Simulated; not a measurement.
## CH₂FSi₂ (charge +1): molecular dynamics (part 1 of 5)

CH₂FSi₂, charge +1, computed with RKS revPBE-D4/def2-SVPD.

It belongs to a series of runs on one base structure; here: dynamics from the highest image of the converged band. Figures and captions count atoms from 1; the log counts them from 0 in places.

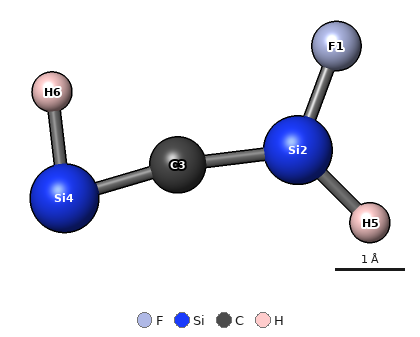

Fig. 1: The structure as given in the input (ball-and-stick view, seen on its broad side; atoms are numbered from 1 in the order of the input).

The input
```yaml
crystal:
  periodic: [false, false, false]
  atoms:
    - { symbol: F, position_ang: [-0.48681, -2.180264, 0.420639] }
    - { symbol: Si, position_ang: [-0.462687, -0.637483, 0.890717] }
    - { symbol: C, position_ang: [0.181221, 0.552317, -0.243566] }
    - { symbol: Si, position_ang: [0.751175, 1.900533, -1.148591] }
    - { symbol: H, position_ang: [-0.998336, -0.398865, 2.253782] }
    - { symbol: H, position_ang: [1.015437, 0.763762, -2.172992] }
total_charge: 1
basis:
  gaussian: { orbitals: def2-SVPD }
hamiltonian:
  xc: revpbe
  dispersion: d4
md:
  timestep: 0.5
  n_steps: 200
  ensemble: nve
  temperature: 100.0
  initial_velocities: maxwell_boltzmann
  seed: 12578
```

Machine: 2 threads of Intel Xeon @ 2.50GHz (Skylake/Cascade Lake), 16 GiB of memory available, shared host.

Launch command:
```bash
dft run input.yaml --threads 2 --pin off --max-ram 3072MiB --backend cpu --events-out ev --progress --plain --runs-dir out
```

Log
```
Engine: dft, x86_64-unknown-linux-gnu
Functional definition: revPBE
  parameter kappa = 1.245
  parameter beta = 0.06672455060314922
  exchange = pbe_x(kappa = kappa, mu = beta*pi^2/3)
  correlation = pbe_c(beta = beta)
938 factors; their error is unknown
mean field evaluation 1: about -19484.5480 eV, gradient 1.1e2 eV
mean field evaluation 2: about -19191.2899 eV, gradient 2.8e2 eV
mean field evaluation 4: about -19510.0339 eV, gradient 5.8e1 eV
mean field evaluation 8: about -19519.1114 eV, gradient 2.6e0 eV
mean field evaluation 16: about -19519.1196 eV, gradient 1.0e-3 eV
mean field -19519.11964986 eV, -717.3144165979 hartree, gradient 4.3e-5 eV, S^2 0.000000; 0 other end points of the search recorded, 0 dependent functions left out
the calculation of the forces begins
reference -19519.11970469 eV, -717.3144186129 hartree; 22, 22 occupied and 85, 85 virtual orbitals, 938 factors
md step     0: t =     0.00 fs  T =   100.0 K  F+E_penalty+E_count = -19519.47187534 eV  E_kin = 0.051704 eV  conserved = -19519.42017134 eV  (31 SCF iters)
these checks for a lower state are left out or cut short: starts, cluster_reference, orbital_swaps, neighbouring_geometries, increment
938 factors; their error is unknown
mean field -19519.11954234 eV, -717.3144126467 hartree, gradient 2.1e-5 eV, S^2 0.000000; 0 other end points of the search recorded, 0 dependent functions left out
the calculation of the forces begins
reference -19519.11959718 eV, -717.3144146619 hartree; 22, 22 occupied and 85, 85 virtual orbitals, 938 factors
md step     1: t =     0.50 fs  T =    99.8 K  F+E_penalty+E_count = -19519.47175160 eV  E_kin = 0.051580 eV  conserved = -19519.42017113 eV  (32 SCF iters)
[... from here on the SCF iterations and repeated set-up lines of each step are left out, up to the last step ...]
md step     2: t =     1.00 fs  T =    99.1 K  F+E_penalty+E_count = -19519.47138987 eV  E_kin = 0.051220 eV  conserved = -19519.42017006 eV  (32 SCF iters)
md step     3: t =     1.50 fs  T =    97.9 K  F+E_penalty+E_count = -19519.47080740 eV  E_kin = 0.050639 eV  conserved = -19519.42016830 eV  (32 SCF iters)
md step     4: t =     2.00 fs  T =    96.4 K  F+E_penalty+E_count = -19519.47003266 eV  E_kin = 0.049867 eV  conserved = -19519.42016576 eV  (32 SCF iters)
md step     5: t =     2.50 fs  T =    94.7 K  F+E_penalty+E_count = -19519.46910361 eV  E_kin = 0.048941 eV  conserved = -19519.42016303 eV  (32 SCF iters)
md step     6: t =     3.00 fs  T =    92.6 K  F+E_penalty+E_count = -19519.46806323 eV  E_kin = 0.047903 eV  conserved = -19519.42016023 eV  (32 SCF iters)
md step     7: t =     3.50 fs  T =    90.5 K  F+E_penalty+E_count = -19519.46695654 eV  E_kin = 0.046799 eV  conserved = -19519.42015761 eV  (33 SCF iters)
md step     8: t =     4.00 fs  T =    88.3 K  F+E_penalty+E_count = -19519.46582694 eV  E_kin = 0.045672 eV  conserved = -19519.42015512 eV  (32 SCF iters)
md step     9: t =     4.50 fs  T =    86.2 K  F+E_penalty+E_count = -19519.46471426 eV  E_kin = 0.044561 eV  conserved = -19519.42015294 eV  (32 SCF iters)
md step    10: t =     5.00 fs  T =    84.1 K  F+E_penalty+E_count = -19519.46365299 eV  E_kin = 0.043502 eV  conserved = -19519.42015110 eV  (31 SCF iters)
md step    11: t =     5.50 fs  T =    82.2 K  F+E_penalty+E_count = -19519.46267226 eV  E_kin = 0.042523 eV  conserved = -19519.42014952 eV  (33 SCF iters)
md step    12: t =     6.00 fs  T =    80.6 K  F+E_penalty+E_count = -19519.46179704 eV  E_kin = 0.041649 eV  conserved = -19519.42014805 eV  (33 SCF iters)
md step    13: t =     6.50 fs  T =    79.1 K  F+E_penalty+E_count = -19519.46105044 eV  E_kin = 0.040904 eV  conserved = -19519.42014651 eV  (33 SCF iters)
md step    14: t =     7.00 fs  T =    78.0 K  F+E_penalty+E_count = -19519.46045663 eV  E_kin = 0.040312 eV  conserved = -19519.42014479 eV  (33 SCF iters)
md step    15: t =     7.50 fs  T =    77.2 K  F+E_penalty+E_count = -19519.46004374 eV  E_kin = 0.039901 eV  conserved = -19519.42014261 eV  (32 SCF iters)
md step    16: t =     8.00 fs  T =    76.8 K  F+E_penalty+E_count = -19519.45984685 eV  E_kin = 0.039707 eV  conserved = -19519.42013985 eV  (32 SCF iters)
md step    17: t =     8.50 fs  T =    76.9 K  F+E_penalty+E_count = -19519.45990989 eV  E_kin = 0.039773 eV  conserved = -19519.42013644 eV  (32 SCF iters)
md step    18: t =     9.00 fs  T =    77.7 K  F+E_penalty+E_count = -19519.46028643 eV  E_kin = 0.040154 eV  conserved = -19519.42013246 eV  (32 SCF iters)
md step    19: t =     9.50 fs  T =    79.1 K  F+E_penalty+E_count = -19519.46103903 eV  E_kin = 0.040911 eV  conserved = -19519.42012794 eV  (32 SCF iters)
md step    20: t =    10.00 fs  T =    81.5 K  F+E_penalty+E_count = -19519.46223787 eV  E_kin = 0.042115 eV  conserved = -19519.42012314 eV  (32 SCF iters)
md step    21: t =    10.50 fs  T =    84.8 K  F+E_penalty+E_count = -19519.46395809 eV  E_kin = 0.043840 eV  conserved = -19519.42011823 eV  (32 SCF iters)
md step    22: t =    11.00 fs  T =    89.3 K  F+E_penalty+E_count = -19519.46627732 eV  E_kin = 0.046164 eV  conserved = -19519.42011319 eV  (32 SCF iters)
md step    23: t =    11.50 fs  T =    95.1 K  F+E_penalty+E_count = -19519.46927426 eV  E_kin = 0.049166 eV  conserved = -19519.42010809 eV  (32 SCF iters)
md step    24: t =    12.00 fs  T =   102.4 K  F+E_penalty+E_count = -19519.47302820 eV  E_kin = 0.052925 eV  conserved = -19519.42010281 eV  (32 SCF iters)
md step    25: t =    12.50 fs  T =   111.3 K  F+E_penalty+E_count = -19519.47762084 eV  E_kin = 0.057524 eV  conserved = -19519.42009710 eV  (32 SCF iters)
md step    26: t =    13.00 fs  T =   121.9 K  F+E_penalty+E_count = -19519.48314053 eV  E_kin = 0.063050 eV  conserved = -19519.42009055 eV  (32 SCF iters)
md step    27: t =    13.50 fs  T =   134.6 K  F+E_penalty+E_count = -19519.48968868 eV  E_kin = 0.069606 eV  conserved = -19519.42008255 eV  (32 SCF iters)
md step    28: t =    14.00 fs  T =   149.5 K  F+E_penalty+E_count = -19519.49738872 eV  E_kin = 0.077316 eV  conserved = -19519.42007246 eV  (32 SCF iters)
md step    29: t =    14.50 fs  T =   167.0 K  F+E_penalty+E_count = -19519.50639644 eV  E_kin = 0.086337 eV  conserved = -19519.42005948 eV  (31 SCF iters)
md step    30: t =    15.00 fs  T =   187.4 K  F+E_penalty+E_count = -19519.51691206 eV  E_kin = 0.096869 eV  conserved = -19519.42004284 eV  (32 SCF iters)
md step    31: t =    15.50 fs  T =   211.1 K  F+E_penalty+E_count = -19519.52919315 eV  E_kin = 0.109171 eV  conserved = -19519.42002166 eV  (32 SCF iters, 3 dispersion substeps)
md step    32: t =    16.00 fs  T =   239.0 K  F+E_penalty+E_count = -19519.54356890 eV  E_kin = 0.123574 eV  conserved = -19519.41999487 eV  (32 SCF iters, 3 dispersion substeps)
md step    33: t =    16.50 fs  T =   271.7 K  F+E_penalty+E_count = -19519.56045615 eV  E_kin = 0.140495 eV  conserved = -19519.41996132 eV  (32 SCF iters, 3 dispersion substeps)
md step    34: t =    17.00 fs  T =   310.3 K  F+E_penalty+E_count = -19519.58037762 eV  E_kin = 0.160458 eV  conserved = -19519.41991963 eV  (32 SCF iters, 3 dispersion substeps)
md step    35: t =    17.50 fs  T =   356.1 K  F+E_penalty+E_count = -19519.60398355 eV  E_kin = 0.184115 eV  conserved = -19519.41986821 eV  (32 SCF iters, 3 dispersion substeps)
md step    36: t =    18.00 fs  T =   410.6 K  F+E_penalty+E_count = -19519.63207753 eV  E_kin = 0.212272 eV  conserved = -19519.41980516 eV  (32 SCF iters, 3 dispersion substeps)
md step    37: t =    18.50 fs  T =   475.6 K  F+E_penalty+E_count = -19519.66564693 eV  E_kin = 0.245919 eV  conserved = -19519.41972842 eV  (32 SCF iters, 3 dispersion substeps)
md step    38: t =    19.00 fs  T =   553.7 K  F+E_penalty+E_count = -19519.70589706 eV  E_kin = 0.286261 eV  conserved = -19519.41963596 eV  (32 SCF iters, 3 dispersion substeps)
md step    39: t =    19.50 fs  T =   647.5 K  F+E_penalty+E_count = -19519.75428573 eV  E_kin = 0.334759 eV  conserved = -19519.41952647 eV  (32 SCF iters, 3 dispersion substeps)
md step    40: t =    20.00 fs  T =   760.4 K  F+E_penalty+E_count = -19519.81255006 eV  E_kin = 0.393150 eV  conserved = -19519.41940009 eV  (33 SCF iters, 3 dispersion substeps)
md step    41: t =    20.50 fs  T =   896.4 K  F+E_penalty+E_count = -19519.88271432 eV  E_kin = 0.463453 eV  conserved = -19519.41926106 eV  (31 SCF iters, 3 dispersion substeps)
md step    42: t =    21.00 fs  T =  1059.8 K  F+E_penalty+E_count = -19519.96705579 eV  E_kin = 0.547936 eV  conserved = -19519.41911937 eV  (31 SCF iters, 3 dispersion substeps)
md step    43: t =    21.50 fs  T =  1255.2 K  F+E_penalty+E_count = -19520.06800155 eV  E_kin = 0.649005 eV  conserved = -19519.41899695 eV  (31 SCF iters, 3 dispersion substeps)
md step    44: t =    22.00 fs  T =  1487.2 K  F+E_penalty+E_count = -19520.18786941 eV  E_kin = 0.768935 eV  conserved = -19519.41893433 eV  (30 SCF iters, 3 dispersion substeps)
md step    45: t =    22.50 fs  T =  1758.6 K  F+E_penalty+E_count = -19520.32825829 eV  E_kin = 0.909253 eV  conserved = -19519.41900491 eV  (30 SCF iters, 3 dispersion substeps)
md step    46: t =    23.00 fs  T =  2068.2 K  F+E_penalty+E_count = -19520.48869861 eV  E_kin = 1.069366 eV  conserved = -19519.41933228 eV  (31 SCF iters, 3 dispersion substeps)
md step    47: t =    23.50 fs  T =  2407.5 K  F+E_penalty+E_count = -19520.66481689 eV  E_kin = 1.244799 eV  conserved = -19519.42001774 eV  (30 SCF iters, 3 dispersion substeps)
md step    48: t =    24.00 fs  T =  2763.6 K  F+E_penalty+E_count = -19520.85015670 eV  E_kin = 1.428890 eV  conserved = -19519.42126653 eV  (30 SCF iters, 3 dispersion substeps)
md step    49: t =    24.50 fs  T =  3107.2 K  F+E_penalty+E_count = -19521.02980586 eV  E_kin = 1.606556 eV  conserved = -19519.42324939 eV  (30 SCF iters, 3 dispersion substeps)
md step    50: t =    25.00 fs  T =  3386.9 K  F+E_penalty+E_count = -19521.17690595 eV  E_kin = 1.751147 eV  conserved = -19519.42575911 eV  (32 SCF iters, 3 dispersion substeps)
md step    51: t =    25.50 fs  T =  3540.9 K  F+E_penalty+E_count = -19521.25869134 eV  E_kin = 1.830772 eV  conserved = -19519.42791917 eV  (31 SCF iters, 3 dispersion substeps)
md step    52: t =    26.00 fs  T =  3523.4 K  F+E_penalty+E_count = -19521.24969525 eV  E_kin = 1.821748 eV  conserved = -19519.42794733 eV  (30 SCF iters, 5 dispersion substeps)
md step    53: t =    26.50 fs  T =  3349.4 K  F+E_penalty+E_count = -19521.15607059 eV  E_kin = 1.731772 eV  conserved = -19519.42429830 eV  (31 SCF iters, 5 dispersion substeps)
md step    54: t =    27.00 fs  T =  3122.8 K  F+E_penalty+E_count = -19521.03315392 eV  E_kin = 1.614626 eV  conserved = -19519.41852779 eV  (30 SCF iters, 5 dispersion substeps)
md step    55: t =    27.50 fs  T =  2987.8 K  F+E_penalty+E_count = -19520.96069638 eV  E_kin = 1.544803 eV  conserved = -19519.41589305 eV  (30 SCF iters, 5 dispersion substeps)
md step    56: t =    28.00 fs  T =  3007.6 K  F+E_penalty+E_count = -19520.97420772 eV  E_kin = 1.555036 eV  conserved = -19519.41917176 eV  (29 SCF iters, 5 dispersion substeps)
md step    57: t =    28.50 fs  T =  3105.1 K  F+E_penalty+E_count = -19521.03002772 eV  E_kin = 1.605466 eV  conserved = -19519.42456197 eV  (30 SCF iters, 5 dispersion substeps)
md step    58: t =    29.00 fs  T =  3144.0 K  F+E_penalty+E_count = -19521.05294562 eV  E_kin = 1.625599 eV  conserved = -19519.42734660 eV  (30 SCF iters, 5 dispersion substeps)
md step    59: t =    29.50 fs  T =  3041.4 K  F+E_penalty+E_count = -19520.99934097 eV  E_kin = 1.572521 eV  conserved = -19519.42682008 eV  (31 SCF iters, 5 dispersion substeps)
md step    60: t =    30.00 fs  T =  2797.3 K  F+E_penalty+E_count = -19520.87099966 eV  E_kin = 1.446295 eV  conserved = -19519.42470490 eV  (30 SCF iters, 5 dispersion substeps)
md step    61: t =    30.50 fs  T =  2459.4 K  F+E_penalty+E_count = -19520.69413350 eV  E_kin = 1.271612 eV  conserved = -19519.42252121 eV  (31 SCF iters, 5 dispersion substeps)
md step    62: t =    31.00 fs  T =  2083.5 K  F+E_penalty+E_count = -19520.49817465 eV  E_kin = 1.077275 eV  conserved = -19519.42089976 eV  (30 SCF iters, 5 dispersion substeps)
md step    63: t =    31.50 fs  T =  1714.1 K  F+E_penalty+E_count = -19520.30614379 eV  E_kin = 0.886242 eV  conserved = -19519.41990208 eV  (30 SCF iters, 5 dispersion substeps)
md step    64: t =    32.00 fs  T =  1379.6 K  F+E_penalty+E_count = -19520.13268391 eV  E_kin = 0.713304 eV  conserved = -19519.41937966 eV  (31 SCF iters, 5 dispersion substeps)
md step    65: t =    32.50 fs  T =  1093.5 K  F+E_penalty+E_count = -19519.98449866 eV  E_kin = 0.565372 eV  conserved = -19519.41912703 eV  (31 SCF iters, 5 dispersion substeps)
md step    66: t =    33.00 fs  T =   861.7 K  F+E_penalty+E_count = -19519.86457633 eV  E_kin = 0.445541 eV  conserved = -19519.41903485 eV  (31 SCF iters, 5 dispersion substeps)
md step    67: t =    33.50 fs  T =   687.6 K  F+E_penalty+E_count = -19519.77454685 eV  E_kin = 0.355516 eV  conserved = -19519.41903060 eV  (30 SCF iters, 5 dispersion substeps)
md step    68: t =    34.00 fs  T =   571.8 K  F+E_penalty+E_count = -19519.71468102 eV  E_kin = 0.295622 eV  conserved = -19519.41905894 eV  (31 SCF iters, 5 dispersion substeps)
md step    69: t =    34.50 fs  T =   513.5 K  F+E_penalty+E_count = -19519.68459386 eV  E_kin = 0.265507 eV  conserved = -19519.41908698 eV  (32 SCF iters, 5 dispersion substeps)
md step    70: t =    35.00 fs  T =   512.0 K  F+E_penalty+E_count = -19519.68384112 eV  E_kin = 0.264741 eV  conserved = -19519.41910027 eV  (31 SCF iters, 5 dispersion substeps)
md step    71: t =    35.50 fs  T =   566.8 K  F+E_penalty+E_count = -19519.71217915 eV  E_kin = 0.293079 eV  conserved = -19519.41910047 eV  (33 SCF iters, 5 dispersion substeps)
md step    72: t =    36.00 fs  T =   677.8 K  F+E_penalty+E_count = -19519.76953207 eV  E_kin = 0.350426 eV  conserved = -19519.41910605 eV  (30 SCF iters, 5 dispersion substeps)
md step    73: t =    36.50 fs  T =   844.2 K  F+E_penalty+E_count = -19519.85563234 eV  E_kin = 0.436474 eV  conserved = -19519.41915874 eV  (31 SCF iters, 5 dispersion substeps)
md step    74: t =    37.00 fs  T =  1063.9 K  F+E_penalty+E_count = -19519.96937778 eV  E_kin = 0.550055 eV  conserved = -19519.41932233 eV  (30 SCF iters, 5 dispersion substeps)
md step    75: t =    37.50 fs  T =  1332.6 K  F+E_penalty+E_count = -19520.10868215 eV  E_kin = 0.688999 eV  conserved = -19519.41968267 eV  (30 SCF iters, 5 dispersion substeps)
md step    76: t =    38.00 fs  T =  1642.2 K  F+E_penalty+E_count = -19520.26948939 eV  E_kin = 0.849071 eV  conserved = -19519.42041849 eV  (30 SCF iters, 5 dispersion substeps)
md step    77: t =    38.50 fs  T =  1972.0 K  F+E_penalty+E_count = -19520.44133265 eV  E_kin = 1.019613 eV  conserved = -19519.42171965 eV  (30 SCF iters, 5 dispersion substeps)
md step    78: t =    39.00 fs  T =  2286.0 K  F+E_penalty+E_count = -19520.60558509 eV  E_kin = 1.181929 eV  conserved = -19519.42365589 eV  (30 SCF iters, 5 dispersion substeps)
md step    79: t =    39.50 fs  T =  2533.6 K  F+E_penalty+E_count = -19520.73586945 eV  E_kin = 1.309948 eV  conserved = -19519.42592188 eV  (30 SCF iters, 5 dispersion substeps)
md step    80: t =    40.00 fs  T =  2660.9 K  F+E_penalty+E_count = -19520.80322626 eV  E_kin = 1.375787 eV  conserved = -19519.42743884 eV  (30 SCF iters, 5 dispersion substeps)
md step    81: t =    40.50 fs  T =  2641.5 K  F+E_penalty+E_count = -19520.79211916 eV  E_kin = 1.365753 eV  conserved = -19519.42636567 eV  (30 SCF iters, 5 dispersion substeps)
md step    82: t =    41.00 fs  T =  2520.7 K  F+E_penalty+E_count = -19520.72508124 eV  E_kin = 1.303326 eV  conserved = -19519.42175524 eV  (30 SCF iters, 5 dispersion substeps)
md step    83: t =    41.50 fs  T =  2427.7 K  F+E_penalty+E_count = -19520.67159048 eV  E_kin = 1.255194 eV  conserved = -19519.41639692 eV  (31 SCF iters, 5 dispersion substeps)
md step    84: t =    42.00 fs  T =  2496.6 K  F+E_penalty+E_count = -19520.70649143 eV  E_kin = 1.290850 eV  conserved = -19519.41564133 eV  (30 SCF iters, 5 dispersion substeps)
md step    85: t =    42.50 fs  T =  2744.5 K  F+E_penalty+E_count = -19520.83945524 eV  E_kin = 1.418999 eV  conserved = -19519.42045644 eV  (31 SCF iters, 5 dispersion substeps)
md step    86: t =    43.00 fs  T =  3050.1 K  F+E_penalty+E_count = -19521.00296663 eV  E_kin = 1.577037 eV  conserved = -19519.42593008 eV  (30 SCF iters, 5 dispersion substeps)
md step    87: t =    43.50 fs  T =  3265.6 K  F+E_penalty+E_count = -19521.11655532 eV  E_kin = 1.688452 eV  conserved = -19519.42810357 eV  (30 SCF iters, 5 dispersion substeps)
md step    88: t =    44.00 fs  T =  3318.2 K  F+E_penalty+E_count = -19521.14278103 eV  E_kin = 1.715635 eV  conserved = -19519.42714636 eV  (31 SCF iters, 5 dispersion substeps)
md step    89: t =    44.50 fs  T =  3218.9 K  F+E_penalty+E_count = -19521.08925793 eV  E_kin = 1.664321 eV  conserved = -19519.42493654 eV  (30 SCF iters, 5 dispersion substeps)
md step    90: t =    45.00 fs  T =  3019.8 K  F+E_penalty+E_count = -19520.98419960 eV  E_kin = 1.561368 eV  conserved = -19519.42283121 eV  (31 SCF iters, 5 dispersion substeps)
md step    91: t =    45.50 fs  T =  2776.1 K  F+E_penalty+E_count = -19520.85668561 eV  E_kin = 1.435362 eV  conserved = -19519.42132369 eV  (31 SCF iters, 5 dispersion substeps)
md step    92: t =    46.00 fs  T =  2530.5 K  F+E_penalty+E_count = -19520.72877977 eV  E_kin = 1.308352 eV  conserved = -19519.42042800 eV  (33 SCF iters, 5 dispersion substeps)
md step    93: t =    46.50 fs  T =  2310.2 K  F+E_penalty+E_count = -19520.61447885 eV  E_kin = 1.194467 eV  conserved = -19519.42001137 eV  (32 SCF iters, 5 dispersion substeps)
md step    94: t =    47.00 fs  T =  2127.2 K  F+E_penalty+E_count = -19520.51973106 eV  E_kin = 1.099843 eV  conserved = -19519.41988771 eV  (34 SCF iters, 5 dispersion substeps)
md step    95: t =    47.50 fs  T =  1981.2 K  F+E_penalty+E_count = -19520.44425591 eV  E_kin = 1.024383 eV  conserved = -19519.41987243 eV  (33 SCF iters, 5 dispersion substeps)
md step    96: t =    48.00 fs  T =  1869.3 K  F+E_penalty+E_count = -19520.38640367 eV  E_kin = 0.966511 eV  conserved = -19519.41989254 eV  (34 SCF iters, 5 dispersion substeps)
md step    97: t =    48.50 fs  T =  1789.8 K  F+E_penalty+E_count = -19520.34534341 eV  E_kin = 0.925392 eV  conserved = -19519.41995143 eV  (33 SCF iters, 5 dispersion substeps)
md step    98: t =    49.00 fs  T =  1740.7 K  F+E_penalty+E_count = -19520.32007267 eV  E_kin = 0.900027 eV  conserved = -19519.42004609 eV  (33 SCF iters, 5 dispersion substeps)
md step    99: t =    49.50 fs  T =  1718.9 K  F+E_penalty+E_count = -19520.30888597 eV  E_kin = 0.888730 eV  conserved = -19519.42015567 eV  (33 SCF iters, 5 dispersion substeps)
md step   100: t =    50.00 fs  T =  1721.6 K  F+E_penalty+E_count = -19520.31039915 eV  E_kin = 0.890146 eV  conserved = -19519.42025346 eV  (33 SCF iters, 5 dispersion substeps)
md step   101: t =    50.50 fs  T =  1749.2 K  F+E_penalty+E_count = -19520.32477256 eV  E_kin = 0.904389 eV  conserved = -19519.42038318 eV  (31 SCF iters, 5 dispersion substeps)
md step   102: t =    51.00 fs  T =  1800.1 K  F+E_penalty+E_count = -19520.35137759 eV  E_kin = 0.930733 eV  conserved = -19519.42064498 eV  (33 SCF iters, 5 dispersion substeps)
md step   103: t =    51.50 fs  T =  1866.3 K  F+E_penalty+E_count = -19520.38608286 eV  E_kin = 0.964975 eV  conserved = -19519.42110748 eV  (32 SCF iters, 5 dispersion substeps)
md step   104: t =    52.00 fs  T =  1932.9 K  F+E_penalty+E_count = -19520.42123584 eV  E_kin = 0.999387 eV  conserved = -19519.42184869 eV  (32 SCF iters, 5 dispersion substeps)
md step   105: t =    52.50 fs  T =  1977.5 K  F+E_penalty+E_count = -19520.44539394 eV  E_kin = 1.022461 eV  conserved = -19519.42293256 eV  (31 SCF iters, 5 dispersion substeps)
md step   106: t =    53.00 fs  T =  1970.6 K  F+E_penalty+E_count = -19520.44323537 eV  E_kin = 1.018904 eV  conserved = -19519.42433135 eV  (32 SCF iters, 5 dispersion substeps)
md step   107: t =    53.50 fs  T =  1878.2 K  F+E_penalty+E_count = -19520.39685159 eV  E_kin = 0.971112 eV  conserved = -19519.42573925 eV  (32 SCF iters, 5 dispersion substeps)
```

The revPBE-D4/def2-SVPD dynamics run behind this (6 atoms in its input) needed 6.3 min of wall time on 2 threads of Intel Xeon Platinum 8259CL (Skylake/Cascade Lake). The machine was shared, so the time is rough. The program was a development build.
